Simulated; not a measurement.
# SiPdPt3: from a guess to a relaxed structure, part 3 of 3

Aim: relax a trial structure of SiPdPt3 and see where it ends.

DFT PBE, scalar-relativistic, plane waves, PAW.

## 4. Spin check on a coarse mesh

input.yaml

```yaml
crystal:
  lattice:
    - [4.8174176098, 0.0, 0.0]
    - [0.0, 4.8174176098, 0.0]
    - [0.0, 0.0, 4.8174176098]
  atoms:
    - { symbol: Si, position: [0.0, 0.0, 0.0] }
    - { symbol: Pd, position: [0.5, 0.5, 0.5], spin: 1.0 }
    - { symbol: Pt, position: [0.0, 0.5, 0.5] }
    - { symbol: Pt, position: [0.5, 0.0, 0.5] }
    - { symbol: Pt, position: [0.5, 0.5, 0.0] }
basis:
  ecutwfc: 420
kpoints:
  mp_grid: { grid: [4, 4, 4] }
hamiltonian:
  xc: pbe
scf:
  occupations: { method: gaussian, width: 0.1 }
  lower_state_search: "off"
output:
  forces: true
  stress: true
  eigenvalues: true
  populations: true
magnetization:
  spin_polarized: true
```

The run is started by

```console
$ dft run input.yaml --threads 1 --pin off --max-ram 2560MiB --backend cpu --events-out ev --progress --plain --runs-dir out
```

Output (excerpt; [...] marks lines left out):

```text
[...]
SCF converged after 15 iterations
Magnetization: -0.0000 μB (38.0000 up, 38.0000 down)
Absolute magnetization: 0.0000 μB (∫|ρ↑−ρ↓|, with the PAW one-centre terms)
Spin contamination: 0.0000 ħ² per cell (⟨S²⟩ above its minimum at these occupations)
[...]
        0.000000       0.024677       0.000000
        0.000000       0.000000       0.024677
  P = ⅓ Tr σ = 0.0247 GPa (0.247 kbar)
--- Band table (eV; the first three rows and the last of 20) ---
[...]
--- Löwdin populations: 5 sites ---
  site symbol       q [e]    m [muB]
     0     Si      3.9882     0.0000
     1     Pd     17.0713    -0.0000
     2     Pt     18.1188    -0.0000
     3     Pt     18.1188    -0.0000
     4     Pt     18.1188    -0.0000
  spilling = 0.007684 (of n_electrons = 76.000000)
```

Wall time 4.9 s (1 thread of Intel Xeon 6975P-C (Granite Rapids), shared host); peak memory 0.47 GiB.

Site by site:

```tsv
atom	Löwdin electrons
Si1	3.99
Pd2	17.07
Pt3	18.12
Pt4	18.12
Pt5	18.12
```

The Löwdin counts miss 0.58 of the 76 electrons, which the atomic orbitals do not span, so they are no charges.

The same cell is solved with trial moments on Pd. The largest site moment that stays is 0.00 μB and the cell's total 0.00 μB. The workflow keeps spin only above 0.25 μB on a site, so the next run goes without spin.

## 5. Full relaxation

The end of the coarse run is made exact in the group found at a tolerance of 0.06 Å and reduced to its primitive cell.

input.yaml

```yaml
crystal:
  lattice:
    - [4.8174176098, 0.0, 0.0]
    - [0.0, 4.8174176098, 0.0]
    - [0.0, 0.0, 4.8174176098]
  atoms:
    - { symbol: Si, position: [0.0, 0.0, 0.0] }
    - { symbol: Pd, position: [0.5, 0.5, 0.5] }
    - { symbol: Pt, position: [0.0, 0.5, 0.5] }
    - { symbol: Pt, position: [0.5, 0.0, 0.5] }
    - { symbol: Pt, position: [0.5, 0.5, 0.0] }
basis:
  ecutwfc: 420
kpoints:
  mp_grid: { grid: [8, 8, 8] }
hamiltonian:
  xc: pbe
scf:
  occupations: { method: gaussian, width: 0.1 }
output:
  forces: true
  stress: true
  eigenvalues: true
  write_density: true
  write_potential: true
  elf: true
  volumetric_format: npy
relax:
  adjacent_minimum: "off"
  f_tol: 0.01
  max_steps: 80
  cell: { stress_tol: 0.05 }
```

The run is started by

```console
$ dft run input.yaml --threads 1 --pin off --max-ram 2560MiB --backend cpu --events-out ev --progress --plain --runs-dir out
```

Output (excerpt; [...] marks lines left out):

```text
Warning: RAYON_NUM_THREADS=1 ignored (pool sized by the plan → 1); use --threads N
[...]
Pseudopotentials: kind: paw
Pseudopotential: Si, paw, valence charge 4, recommended cutoff 420 eV (normal), Si.paw
Pseudopotential: Pd, paw, valence charge 18, recommended cutoff 420 eV (normal), Pd.paw
Pseudopotential: Pt, paw, valence charge 18, recommended cutoff 420 eV (normal), Pt.paw
Functional definition: PBE
[...]
Crystal: 5 atoms, lattice volume = 111.800 Å³
[...]
  cell:  # Å, volume = 111.9842 Å³
    - [4.8200580436340426, -3.209883240645393e-35, 3.209883240645393e-35]
    - [-3.209883240645393e-35, 4.8200580436340426, 0.0]
    - [3.209883240645393e-35, 0.0, 4.8200580436340426]
  atoms:
    - { symbol: Si, position: [1.3794655010040865e-37, -1.392479326485257e-37, -4.945253682844837e-38] }
    - { symbol: Pd, position: [0.5, 0.5, 0.5] }
    - { symbol: Pt, position: [-1.3534378500417474e-37, 0.5, 0.5] }
    - { symbol: Pt, position: [0.5, 9.500092601254543e-38, 0.5] }
    - { symbol: Pt, position: [0.5, 0.5, -3.904147644351008e-39] }
```

Run time: 17 s. Hardware: 1 thread of Intel Xeon 6975P-C (Granite Rapids), shared host; peak memory 0.53 GiB.

Step by step:

| step | energy from step 1 (eV/cell) | largest force component (eV/Å) | pressure (GPa) | volume (Å³) |
| --- | --- | --- | --- | --- |
| 1 | 0.0000 | 0.0000 | 0.12 | 111.80 |
| 2 | 0.0000 | 0.0000 | -0.03 | 111.98 |
| 3 | 0.0000 | 0.0000 | -0.04 | 111.98 |

Step 1 is the start. Step 3 repeats the geometry before it on a plane-wave basis chosen anew for that cell, so its energy need not be comparable with the rows above.

|  | before | after | change |
| --- | --- | --- | --- |
| a (Å) | 4.817 | 4.820 | +0.1 % |
| b (Å) | 4.817 | 4.820 | +0.1 % |
| c (Å) | 4.817 | 4.820 | +0.1 % |
| volume (Å³/atom) | 22.36 | 22.40 | +0.2 % |
| shortest distance (Å) | 2.409 | 2.410 | +0.1 % |
| space group (0.01 Å) | Pm-3m | Pm-3m | same |

Forces and stress were held to the start's 48 operations: a distortion of lower symmetry was not tested.

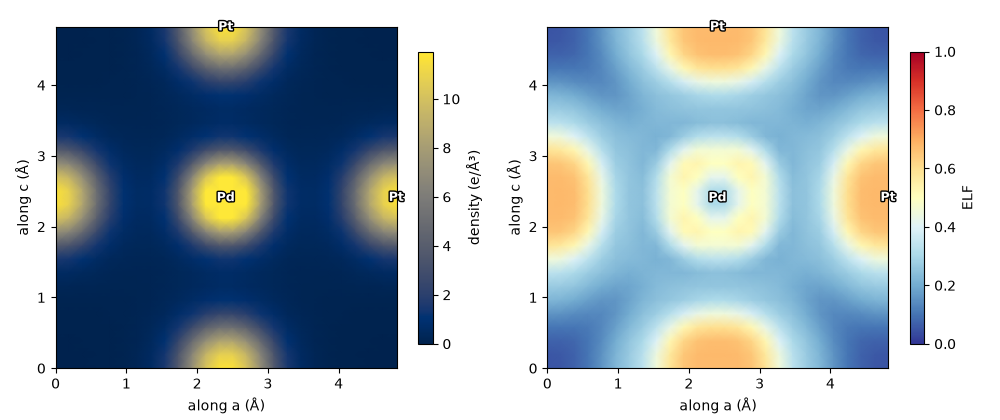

Density (left) and ELF (right) in a lattice plane of the grid's cell (edges 4.82 and 4.82 Å, at 0.500 of the third edge), which holds Pd and Pt. Only atoms in the plane are labelled; the density scale stops at 11.94 e/Å³. Both are smooth fields of the valence electrons: close to the nuclei they are not physical.

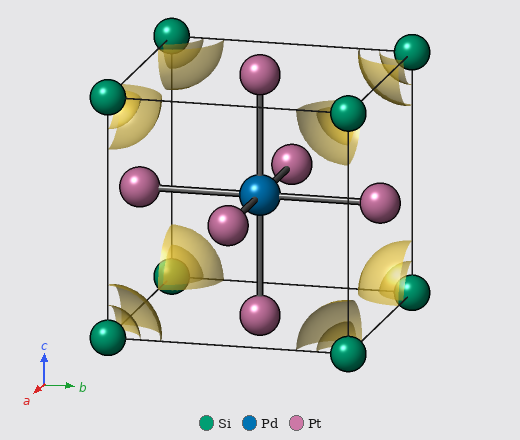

Surface of ELF = 0.79, drawn in one cell.

The highest ELF values outside the cores: 0.85 in the shell around Si, 0.8 Å from Si.

## 6. Changing settings: ecutrho_ratio 12, occupations.method cold

input.yaml

```yaml
crystal:
  lattice:
    - [4.8200580436, 0.0, 0.0]
    - [0.0, 4.8200580436, 0.0]
    - [0.0, 0.0, 4.8200580436]
  atoms:
    - { symbol: Si, position: [0.0, 0.0, 0.0] }
    - { symbol: Pd, position: [0.5, 0.5, 0.5] }
    - { symbol: Pt, position: [0.0, 0.5, 0.5] }
    - { symbol: Pt, position: [0.5, 0.0, 0.5] }
    - { symbol: Pt, position: [0.5, 0.5, 0.0] }
basis:
  ecutwfc: 420
  ecutrho_ratio: 12
kpoints:
  mp_grid: { grid: [8, 8, 8] }
hamiltonian:
  xc: pbe
scf:
  occupations: { method: cold, width: 0.1 }
output:
  forces: true
  eigenvalues: true
  stress: true
```

The run is started by

```console
$ dft run input.yaml --threads 1 --pin off --max-ram 2560MiB --backend cpu --events-out ev --progress --plain --runs-dir out
```

Output (excerpt; [...] marks lines left out):

```text
Warning: RAYON_NUM_THREADS=1 ignored (pool sized by the plan → 1); use --threads N
[...]
Pseudopotentials: kind: paw
Pseudopotential: Si, paw, valence charge 4, recommended cutoff 420 eV (normal), Si.paw
Pseudopotential: Pd, paw, valence charge 18, recommended cutoff 420 eV (normal), Pd.paw
Pseudopotential: Pt, paw, valence charge 18, recommended cutoff 420 eV (normal), Pt.paw
Functional definition: PBE
[...]
Crystal: 5 atoms, lattice volume = 111.984 Å³
[...]
  atom   2  Pd     0.00000000    -0.00000000     0.00000000
  atom   3  Pt     0.00000000    -0.00000000     0.00000000
  atom   4  Pt     0.00000000    -0.00000000     0.00000000
  atom   5  Pt     0.00000000     0.00000000    -0.00000000
[...]
--- Stress (GPa, compression-positive) ---
       -0.143768      -0.000000       0.000000
       -0.000000      -0.143768       0.000000
        0.000000       0.000000      -0.143768
  P = ⅓ Tr σ = -0.1438 GPa (-1.438 kbar)
--- Band table (eV; the first three rows and the last of 35) ---
[...]
```

Run time: 4.8 s. Hardware: 1 thread of Intel Xeon 6975P-C (Granite Rapids), shared host; peak memory 0.65 GiB.

```tsv
run	ending	energy change	pressure (GPa)	gap (eV)	force (eV/Å)	cycles	time
step 5	converged	0	0.0	0.00	0.00	-	17 s
variant	converged	+0.3 meV/atom (σ→0)	-0.1	0.00	0.00	7	4.8 s
```

Changing the numerical grids and smearing hardly moves the energy: +0.3 meV/atom.

## 7. Results

What follows sums up all 3 parts. Changes of volume or cell count from the first structure of part 1.

```
                              quantity                                                                      value
symmetry at the end (tolerance 0.05 Å)                                                space group Pm-3m (No. 221)
                     conventional cell  a = 4.820 Å, b = 4.820 Å, c = 4.820 Å, α = 90.00°, β = 90.00°, γ = 90.00°
                                volume                                                              22.40 Å³/atom
              energy over the elements                                                              +1.50 eV/atom
                       gap on the mesh                                                               none (metal)
```

What this shows: The space group Pm-3m (No. 221) is kept, and the volume per atom grows by 59.0 % from the first guess. With a positive formation energy it can't be a ground state. No finished test with a distortion of lower symmetry is shown, so the end may be a saddle point. Spin-orbit coupling is left out for Pt. Other magnetic orders were not searched.
